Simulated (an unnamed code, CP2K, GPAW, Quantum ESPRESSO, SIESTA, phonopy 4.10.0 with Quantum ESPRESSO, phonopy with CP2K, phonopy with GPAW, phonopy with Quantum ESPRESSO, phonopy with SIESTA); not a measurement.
**SnO2 (P-6m2): zone-centre modes from displaced atoms**

Aim: the zone-centre modes of SnO2 (P-6m2) from the forces on displaced atoms, in more than one program.

Calculated with Quantum ESPRESSO 7.5; DFT LDA, plane waves, GBRV ultrasoft pseudopotentials (first level).

## Step 1: The structure

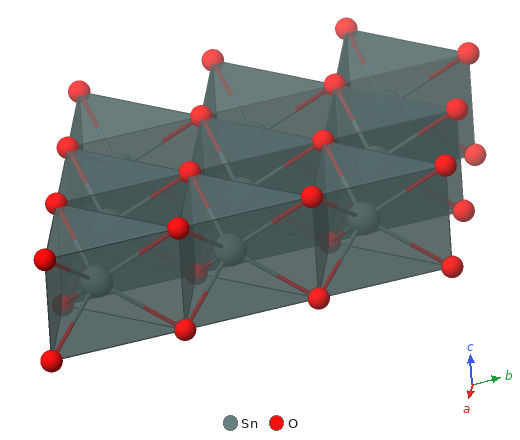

Start, viewed slightly off an axis; tin teal, oxygen red. 3×3×1 cells are drawn. Some periodic images of atoms are drawn too.

The cell holds 3 atoms: 1 Sn and 2 O. Its edges and angles: a = 3.320 Å, b = 3.320 Å, c = 20.000 Å, α = 90.0°, β = 90.0°, γ = 120.0°. Vacuum lies along c.

## Step 2: A probe with smearing

A cheap run with smearing and empty bands tells whether the crystal has a gap, which sets the smearing width and the k meshes later on.

This step: DFT LDA, scalar-relativistic, plane waves, PAW; PAW set soft_1 (unnamed code).

Contents of input.yaml:

```yaml
crystal:
  lattice:
    - [3.32, 0.0, 0.0]
    - [-1.66, 2.8752, 0.0]
    - [0.0, 0.0, 20.0]
  atoms:
    - { symbol: Sn, position: [0.333333, 0.666667, 0.5] }
    - { symbol: O, position: [0.666667, 0.333333, 0.56125] }
    - { symbol: O, position: [0.666667, 0.333333, 0.43875] }
kpoints:
  mp_grid: { grid: [6, 6, 1] }
hamiltonian:
  xc: lda
  pseudopotentials: { kind: paw, paw: { folder: soft_1 }, xc_functional: pbe }
scf:
  occupations: { method: gaussian, width: 0.1 }
output:
  forces: true
  stress: true
  eigenvalues: true
```

Started as:

```
$ dft run input.yaml --threads 2 --pin off --max-ram 5120MiB --backend cpu --events-out ev --progress --plain --runs-dir out
```

Numbers of over 12 decimals in the logs are rounded to 6 here.

The log of the run:

```text
Warning: the atoms were moved onto the symmetric positions of the space group found under crystal.symmetry.tolerance 1.0e-5 (fractional; no operation is sought that the atoms, as they stand in a round, miss by more than twice it, and no atom is moved by as much as it), and the run uses the moved positions. Before a round's move an operation carried an atom to 4.43e-6 Å from where it should land, the largest such dist [...]
Engine: dft, aarch64-unknown-linux-gnu
Pseudopotentials: kind: paw
Pseudopotential: Sn, paw, valence charge 14, recommended cutoff 420 eV (normal), soft_1/Sn.paw
Pseudopotential: O, paw, valence charge 6, recommended cutoff 420 eV (normal), soft_1/O.paw
Functional definition: SPW92
  exchange = slater_x
  correlation = pw_c
Crystal: 3 atoms, lattice volume = 190.913 Å³
Basis set: ecut = 420 eV, 3823 PW (Γ)
Bands: 17, of which v1, the nominal top of the filled ones, is band 13 counted from 1 (12 counted from 0)
[...]
E_core_change = 0.618734  (= ΣΔE_core)
  E_smearing   = -0.007618  (= −TS)
  E_closure    = 0.000000  (closes the sum)
  Σ components = -6987.229798   (vs F -6987.229798, Δ=0.00e0)
--- Forces (eV/Å), atoms counted from 1 ---
  atom   1  Sn     0.00000000    -0.00000000     0.00000000
  atom   2  O      0.00000000     0.00000000    -0.81439651
  atom   3  O      0.00000000     0.00000000     0.81439651
  max |Σ_I F_I| component: 1.85e-17 eV/Å
--- Stress (GPa, compression-positive) ---
       -6.625171       0.000000       0.000000
        0.000000      -6.625171       0.000000
        0.000000       0.000000      -1.668861
  P = ⅓ Tr σ = -4.9731 GPa (-49.731 kbar)
--- Band table (eV; the first three rows and the last of 7) ---
  k-point 0: bands = [... 9 lower, -6.6406, -5.9510, -5.9510, -5.3380, -5.0776, -0.5913, 3.0258, 3.3811]
  k-point 1: bands = [... 9 lower, -6.9277, -6.6839, -5.9915, -5.2385, -4.0456, 0.4131, 1.7817, 3.4611]
  k-point 2: bands = [... 9 lower, -7.7714, -7.4588, -6.0704, -5.0377, -2.9943, -0.2666, 2.0439, 4.0388]
  k-point 6: bands = [... 9 lower, -7.9507, -7.8048, -6.8035, -4.8907, -1.8090, -0.4204, 3.0897, 3.3303]
[key lines of the parts left out:]
SCF converged after 8 iterations
Free energy (F): -6987.229798 eV
Fermi energy:    -4.817800 eV
```

Elapsed: 0.98 s, on 2 threads of Arm Neoverse V2, shared host; peak memory 0.32 GiB.

Numbers from this step:

```
gap on the k-mesh : 0 eV
area per atom     : 3.182 Å²
```

No gap opens on this mesh, so smearing is kept.

## Step 3: The level's own cell, Quantum ESPRESSO LDA

A level has its own equilibrium cell, which is sought here; levels that aren't relaxed below take the first one's cell. Plane waves with GBRV ultrasoft potentials: the basis doesn't move with the atoms and converges with the cutoff.

This step: DFT LDA, plane waves, GBRV ultrasoft pseudopotentials (Quantum ESPRESSO 7.5).

Contents of relax.py:

```python
import os
import numpy as np
from ase.io import read, write
from ase.calculators.espresso import Espresso, EspressoProfile
from ase.constraints import FixSymmetry
from ase.optimize import BFGS
from ase.filters import FrechetCellFilter

def calculator(label):
    return Espresso(profile=EspressoProfile(command='mpirun -n 2 pw.x -nk 2', pseudo_dir=os.path.abspath('pseudo')), directory=label,
                    pseudopotentials={'Sn': 'Sn.upf', 'O': 'O.upf'}, kpts=(15, 15, 1),
                    input_data=dict(ecutwfc=61.0, ecutrho=366.0, occupations='smearing', smearing='fd', degauss=0.00735, conv_thr=1e-10,
                                    mixing_beta=0.7, electron_maxstep=200, tprnfor=True, tstress=True))

atoms = read('POSCAR')
atoms.set_constraint(FixSymmetry(atoms, symprec=1e-3))
atoms.calc = calculator('relax')
opt = BFGS(FrechetCellFilter(atoms, mask=[1, 1, 0, 0, 0, 1]), trajectory='relax.traj')
if not opt.run(fmax=0.002, steps=80):
    raise RuntimeError('relaxation not converged')
print('cell', atoms.cell.cellpar().round(4), 'volume per atom', round(atoms.get_volume() / len(atoms), 4))
```

Contents of POSCAR:

```
Sn O 
 1.0000000000000000
     3.3199999999999998    0.0000000000000000    0.0000000000000000
    -1.6599999999999999    2.8752000000000000    0.0000000000000000
     0.0000000000000000    0.0000000000000000   20.0000000000000000
 Sn  O  
   1   2
Direct
  0.3333330000000000  0.6666670000000000  0.5000000000000000
  0.6666670000000001  0.3333330000000000  0.5612500000000001
  0.6666670000000001  0.3333330000000000  0.4387500000000000
```

Started as:

```
$ python relax.py
```

The log of the run:

```text
[clock times left out]
Step          Energy          fmax
BFGS:    0    -3038.777985        2.582234
BFGS:    1    -3038.972471        2.305546
BFGS:    2    -3039.487318        1.049122
BFGS:    3    -3039.512573        0.689028
BFGS:    4    -3039.535839        0.049786
BFGS:    5    -3039.536149        0.007707
BFGS:    6    -3039.536141        0.000245
cell [  3.0424   3.0424  20.      90.      90.     120.    ] volume per atom 53.4422
```

Hardware: 2 MPI ranks.

Step by step:

```tsv
step	energy less that of the first step (eV)	largest force (eV/Å)	volume (Å³)
1	0.0000	0.7814	190.91
2	-0.1945	0.5384	186.28
3	-0.7093	1.0491	163.02
4	-0.7346	0.6890	162.60
5	-0.7579	0.0419	159.95
6	-0.7582	0.0045	160.39
7	-0.7582	0.0000	160.33
```

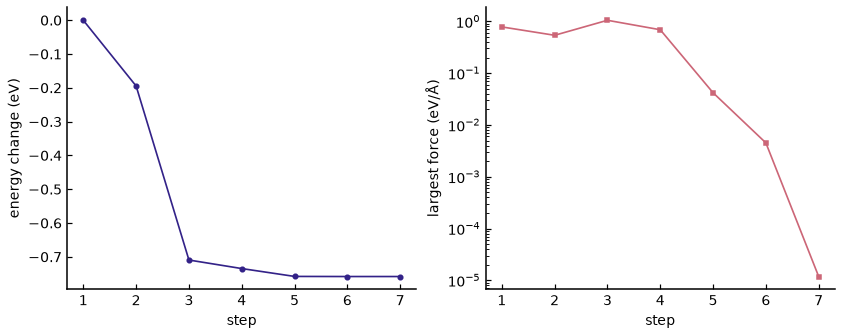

Energy and largest force along the relaxation.

```tsv
cell as run	before	after	change
a (Å)	3.320	3.042	-8.4 %
b (Å)	3.320	3.042	-8.4 %
```

The atoms that moved most (Å, along periodic axes as changes of fractional coordinates times the final cell, across vacuum about the mean position):

```tsv
atom	dx	dy	dz	length
O3	0.000	0.000	0.015	0.015
O2	0.000	0.000	-0.015	0.015
```

The relaxed structure:

```
Sn O
1.0
     3.04244    0.00000    0.00000
    -1.52122    2.63483    0.00000
     0.00000    0.00000   20.00000
Sn O
1 2
Direct
  0.33333 0.66667 0.50000
  0.66667 0.33333 0.56051
  0.66667 0.33333 0.43949
```

Numbers from this step:

```
area per atom : 2.672 Å²
```

The cutoff is raised for this step, since the stress converges more slowly than the forces and a low one would shrink the cell.

## Step 4: Forces on displaced atoms, Quantum ESPRESSO LDA (own cell)

At the zone centre all cells move alike, so single atoms of the unit cell are moved, by 0.02 Å along the few directions that symmetry leaves unlike. In this tall cell the chosen directions point almost along c, so the in-plane shifts are only some thousandths of an Å and the in-plane and shear modes carry more noise.

Contents of forces.py:

```python
import os
import numpy as np
from ase.io import read, write
from ase.calculators.espresso import Espresso, EspressoProfile
from glob import glob

def calculator(label):
    return Espresso(profile=EspressoProfile(command='mpirun -n 2 pw.x -nk 2', pseudo_dir=os.path.abspath('pseudo')), directory=label,
                    pseudopotentials={'Sn': 'Sn.upf', 'O': 'O.upf'}, kpts=(15, 15, 1),
                    input_data=dict(ecutwfc=45.0, ecutrho=270.0, occupations='smearing', smearing='fd', degauss=0.00735, conv_thr=1e-10,
                                    mixing_beta=0.7, electron_maxstep=200, tprnfor=True, tstress=False))

forces = []
for name in sorted(glob('POSCAR-*')):
    atoms = read(name, format='vasp')
    atoms.calc = calculator(name.replace('POSCAR', 'disp'))
    forces.append(atoms.get_forces())
    print(name, 'energy', round(atoms.get_potential_energy(), 6), 'eV  largest force', round(float(abs(forces[-1]).max()), 5), 'eV/A', flush=True)
np.save('forces.npy', np.array(forces))
```

Contents of POSCAR:

```
Sn O 
 1.0000000000000000
     3.0424441114349521    0.0000000000000000    0.0000000000000000
    -1.5212220807174761    2.6348338756632854    0.0000000000000000
     0.0000000000000000    0.0000000000000000   20.0000000000000000
 Sn  O  
   1   2
Direct
  0.3333333333333335  0.6666666666666667  0.5000000000000000
  0.6666666666666667  0.3333333333333334  0.5605088000000000
  0.6666666666666667  0.3333333333333334  0.4394912000000001
```

Contents of displace.py:

```python
import phonopy
from phonopy.interface.calculator import read_crystal_structure, write_supercells_with_displacements

cell, info = read_crystal_structure('POSCAR', interface_mode='vasp')
ph = phonopy.Phonopy(cell, supercell_matrix=[1, 1, 1], primitive_matrix='P')
ph.generate_displacements(distance=0.02)
write_supercells_with_displacements('vasp', ph.supercell, ph.supercells_with_displacements)
ph.save('phonopy_disp.yaml')
print(len(ph.supercells_with_displacements), 'displaced supercells of', len(ph.supercell), 'atoms')
```

Started as:

```
$ python displace.py
$ python forces.py
```

The log of the run:

```text
POSCAR-001 energy -3039.391844 eV  largest force 0.52957 eV/A
POSCAR-002 energy -3039.393571 eV  largest force 0.36433 eV/A
POSCAR-003 energy -3039.393303 eV  largest force 0.38665 eV/A
```

The largest force components lie between 0.36 and 0.53 eV/Å. The forces are taken at 45 Ry, well under the cutoff of the relaxation, so they carry a larger basis error.

## Step 5: From forces to phonons, Quantum ESPRESSO LDA (own cell)

Forces over shifts give the constants, symmetry fills in the rest, and the drift of the forces is removed so that the acoustic modes vanish at Γ.

Contents of phonons.py:

```python
import numpy as np
import phonopy

ph = phonopy.load('phonopy_disp.yaml', produce_fc=False, is_nac=False)
f = np.load('forces.npy')
ph.forces = f - f.mean(axis=1, keepdims=True)
ph.produce_force_constants()
ph.symmetrize_force_constants()
ph.run_qpoints([[0, 0, 0]])
print('THz', np.round(ph.qpoints.frequencies[0], 3))
ph.set_irreps([0, 0, 0], degeneracy_tolerance=0.05)
ph.show_irreps()
```

Started as:

```
$ python phonons.py
```

The log of the run:

```text
THz [-0.    -0.    -0.     2.356  2.356 10.744 10.744 16.116 19.381]

-------------------------------
  Irreducible representations
-------------------------------
q-point: [0. 0. 0.]
Point group: -6m2
Point group at q-point: -6m2

Original rotation matrices:

     1         2         3         4         5         6
 --------  --------  --------  --------  --------  --------
  1  0  0  -1  1  0   0 -1  0   1  0  0  -1  1  0   0 -1  0
  0  1  0  -1  0  0   1 -1  0   0  1  0  -1  0  0   1 -1  0
  0  0  1   0  0 -1   0  0  1   0  0 -1   0  0  1   0  0 -1

     7         8         9        10        11        12
 --------  --------  --------  --------  --------  --------
  0 -1  0   1  0  0  -1  1  0   0 -1  0   1  0  0  -1  1  0
 -1  0  0   1 -1  0   0  1  0  -1  0  0   1 -1  0   0  1  0
  0  0 -1   0  0  1   0  0 -1   0  0  1   0  0 -1   0  0  1

Transformation matrix:

 1.000 -0.000  0.000
 0.000  1.000  0.000
 0.000  0.000  1.000

Rotation matrices after transformation matrix:

     E        S3        C3        sgh       C3        S3
 --------  --------  --------  --------  --------  --------
  1  0  0  -1  1  0   0 -1  0   1  0  0  -1  1  0   0 -1  0
  0  1  0  -1  0  0   1 -1  0   0  1  0  -1  0  0   1 -1  0
  0  0  1   0  0 -1   0  0  1   0  0 -1   0  0  1   0  0 -1

    C'2       sgv       C'2       sgv       C'2       sgv
 --------  --------  --------  --------  --------  --------
  0 -1  0   1  0  0  -1  1  0   0 -1  0   1  0  0  -1  1  0
 -1  0  0   1 -1  0   0  1  0  -1  0  0   1 -1  0   0  1  0
  0  0 -1   0  0  1   0  0 -1   0  0  1   0  0 -1   0  0  1

Character table:

  1 (  -0.000): Not found. Try adjusting tolerance value in IRREPS.
    ( 3,   0.0) ( 2, 180.0) ( 0,   0.0) ( 1,   0.0) ( 0,   0.0) ( 2, 180.0)
    ( 1, 180.0) ( 1,   0.0) ( 1, 180.0) ( 1,   0.0) ( 1, 180.0) ( 1,   0.0)

  4 (   2.356): E''
    ( 2,   0.0) ( 1,   0.0) ( 1, 180.0) ( 2, 180.0) ( 1, 180.0) ( 1,   0.0)
    ( 0,   0.0) ( 0,   0.0) ( 0,   0.0) ( 0,   0.0) ( 0,   0.0) ( 0,   0.0)

  6 (  10.744): E'
    ( 2,   0.0) ( 1, 180.0) ( 1, 180.0) ( 2,   0.0) ( 1, 180.0) ( 1, 180.0)
    ( 0,   0.0) ( 0,   0.0) ( 0,   0.0) ( 0,   0.0) ( 0,   0.0) ( 0,   0.0)

  8 (  16.116): A2''
    ( 1,   0.0) ( 1, 180.0) ( 1,   0.0) ( 1, 180.0) ( 1,   0.0) ( 1, 180.0)
    ( 1, 180.0) ( 1,   0.0) ( 1, 180.0) ( 1,   0.0) ( 1, 180.0) ( 1,   0.0)

  9 (  19.381): A1'
    ( 1,   0.0) ( 1,   0.0) ( 1,   0.0) ( 1,   0.0) ( 1,   0.0) ( 1,   0.0)
    ( 1,   0.0) ( 1,   0.0) ( 1,   0.0) ( 1,   0.0) ( 1,   0.0) ( 1,   0.0)
```

Worked out from the results:

- highest optical zone-centre mode (no LO-TO term): 646.5 cm⁻¹
- lowest optical zone-centre mode: 78.58 cm⁻¹

No LO-TO term; unit eigenvectors of the mass-weighted matrix. Modes at Γ, with each element's share of the kinetic energy:

```tsv
mode	frequency (cm⁻¹)	Sn %	O %
1	0.0	79	21
2	0.0	79	21
3	0.0	79	21
4	78.6	0	100
5	78.6	0	100
6	358.4	21	79
7	358.4	21	79
8	537.6	21	79
9	646.5	0	100
```

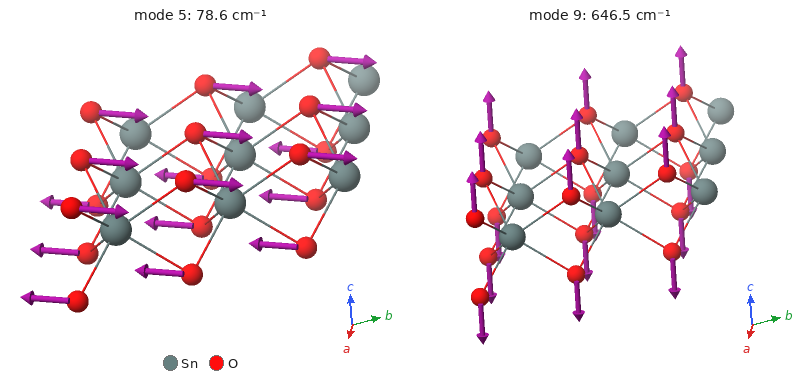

Displacement patterns of modes 5 and 9 at Γ; arrows are exaggerated. 3×3×1 cells are drawn.

The lowest optical mode at Γ lies at 79 cm⁻¹.

## Step 6: Relaxing the cell, GPAW LDA

A level has its own equilibrium cell, which is sought here; levels that aren't relaxed below take the first one's cell. Plane waves don't move with the atoms and converge with the cutoff; the PAW setups add fixed atomic parts.

This step: DFT LDA, scalar-relativistic, plane waves, GPAW PAW setups (GPAW 26.7.0).

Contents of relax.py:

```python
import os
import numpy as np
from ase.io import read, write
from gpaw import GPAW, PW, FermiDirac
from ase.constraints import FixSymmetry
from ase.optimize import BFGS
from ase.filters import FrechetCellFilter

def calculator(label):
    return GPAW(mode=PW(850), xc='LDA', kpts={'size': (15, 15, 1), 'gamma': True}, occupations=FermiDirac(0.1),
                convergence={'forces': 1e-4, 'density': 1e-7}, maxiter=200, txt=label + '.txt')

atoms = read('POSCAR')
atoms.set_constraint(FixSymmetry(atoms, symprec=1e-3))
atoms.calc = calculator('relax')
opt = BFGS(FrechetCellFilter(atoms, mask=[1, 1, 0, 0, 0, 1]), trajectory='relax.traj')
if not opt.run(fmax=0.002, steps=80):
    raise RuntimeError('relaxation not converged')
print('cell', atoms.cell.cellpar().round(4), 'volume per atom', round(atoms.get_volume() / len(atoms), 4))
```

POSCAR is that of step 4.

Started as:

```
$ mpirun -n 2 gpaw python relax.py
```

The log of the run:

```text
[clock times left out]
Step          Energy          fmax
BFGS:    0      -19.715766        0.179915
BFGS:    1      -19.717216        0.130917
BFGS:    2      -19.718584        0.037775
BFGS:    3      -19.718655        0.031605
BFGS:    4      -19.718748        0.000167
cell [  3.0305   3.0305  20.      90.      90.     120.    ] volume per atom 53.0246
cell [  3.0305   3.0305  20.      90.      90.     120.    ] volume per atom 53.0246
```

Step by step:

```tsv
step	energy less that of the first step (eV)	largest force (eV/Å)	volume (Å³)
1	0.0000	0.1799	160.33
2	-0.0015	0.1110	160.07
3	-0.0028	0.0378	159.41
4	-0.0029	0.0316	159.33
5	-0.0030	0.0002	159.07
```

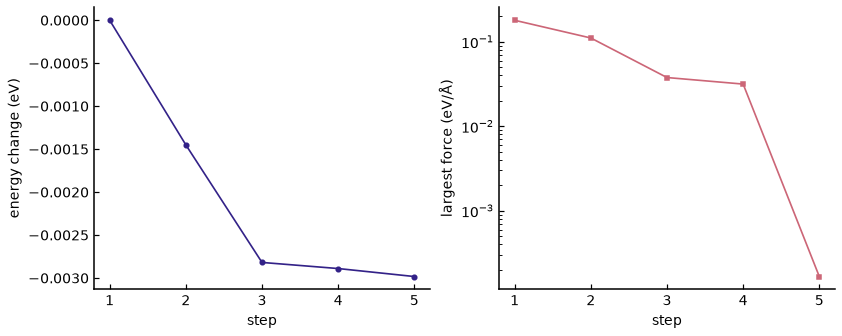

Energy and largest force along the relaxation.

```tsv
cell as run	before	after	change
a (Å)	3.042	3.031	-0.4 %
b (Å)	3.042	3.031	-0.4 %
```

Final coordinates:

```xyz
3
Lattice="3.0305 0.0000 0.0000 -1.5153 2.6245 0.0000 0.0000 0.0000 20.0000" Properties=species:S:1:pos:R:3
Sn    0.0000    1.7497   10.0000
O     1.5153    0.8748   11.2042
O     1.5153    0.8748    8.7958
```

Numbers from this step:

```
area per atom : 2.651 Å²
```

The cutoff is raised for this step, since the stress converges more slowly than the forces and a low one would shrink the cell.

## Step 7: Forces on displaced atoms, GPAW LDA (own cell)

In this tall cell the chosen directions point almost along c, so the in-plane shifts are only some thousandths of an Å and the in-plane and shear modes carry more noise.

Contents of forces.py:

```python
import os
import numpy as np
from ase.io import read, write
from gpaw import GPAW, PW, FermiDirac
from glob import glob
from ase.parallel import parprint, world

def calculator(label):
    return GPAW(mode=PW(650), xc='LDA', kpts={'size': (15, 15, 1), 'gamma': True}, occupations=FermiDirac(0.1),
                convergence={'forces': 1e-4, 'density': 1e-7}, maxiter=200, txt=label + '.txt')

forces = []
for name in sorted(glob('POSCAR-*')):
    atoms = read(name, format='vasp')
    atoms.calc = calculator(name.replace('POSCAR', 'disp'))
    forces.append(atoms.get_forces())
    parprint(name, 'energy', round(atoms.get_potential_energy(), 6), 'eV  largest force', round(float(abs(forces[-1]).max()), 5), 'eV/A', flush=True)
if world.rank == 0:
    np.save('forces.npy', np.array(forces))
```

Contents of POSCAR:

```
Sn O 
 1.0000000000000000
     3.0305321083229644    0.0000000000000000    0.0000000000000000
    -1.5152660291614823    2.6245178072258581    0.0000000000000000
     0.0000000000000000    0.0000000000000000   20.0000000000000000
 Sn  O  
   1   2
Direct
  0.3333333333333333  0.6666666666666666  0.5000000000000000
  0.6666666666666666  0.3333333333333333  0.5602080000000002
  0.6666666666666666  0.3333333333333333  0.4397920000000000
```

displace.py is that of step 4.

Started as:

```
$ python displace.py
$ mpirun -n 2 gpaw python forces.py
```

The log of the run:

```text
POSCAR-001 energy -19.641271 eV  largest force 0.53252 eV/A
POSCAR-002 energy -19.64276 eV  largest force 0.38933 eV/A
POSCAR-003 energy -19.642825 eV  largest force 0.37102 eV/A
```

Worked out from the results:

| Property | Result |
| --- | --- |
| net force left over, by displaced cell | 1.80e-4, 0.00186, 0.00401 eV/Å |

The largest force components lie between 0.37 and 0.53 eV/Å. The forces are taken at 650 eV, well under the cutoff of the relaxation, so they carry a larger basis error.

(Part 1 of 3 ends here.)

[Host names and launcher messages were left out of these logs when they were recorded.]

[Logs are printed without paths, hosts, clocks, repeated set-up lines and the standing remarks that a program may print on its own settings, such as how far it seeks lower states.]

[Hosts, paths, dates, database ids (printed as entryN), source tags and the programs' standing remarks are cut or masked in the printed files.]
